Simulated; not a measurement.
# Zone-centre vibrations of CdF₂

CdF₂, trigonal, space group P3̄m1 (No. 164), a = 3.547 Å and c = 4.636 Å. Zone-centre modes computed with PBE by linear response (a plane-wave cutoff of 420 eV and 6 × 6 × 4 k-points). Each line is drawn with a width of 8 cm⁻¹, chosen for the plot; the lines are those of transverse modes, and the longitudinal ones of polar modes lie higher.

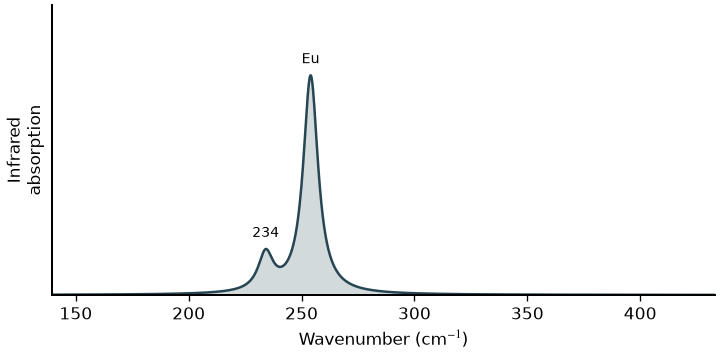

The primitive cell has three atoms, so there are 6 optical modes at the zone centre; they fall on four frequencies. The strongest infrared line is the Eu one at 254.0 cm⁻¹.

This is a hypothetical crystal: its structure was drawn up for calculations, not measured.

Measured cost: 17 s on 4 threads of Arm Neoverse V2, shared host (DFPT phonons, PBE, CdF2, 3 atoms, k-mesh 6×6×4, cutoff 420 eV).
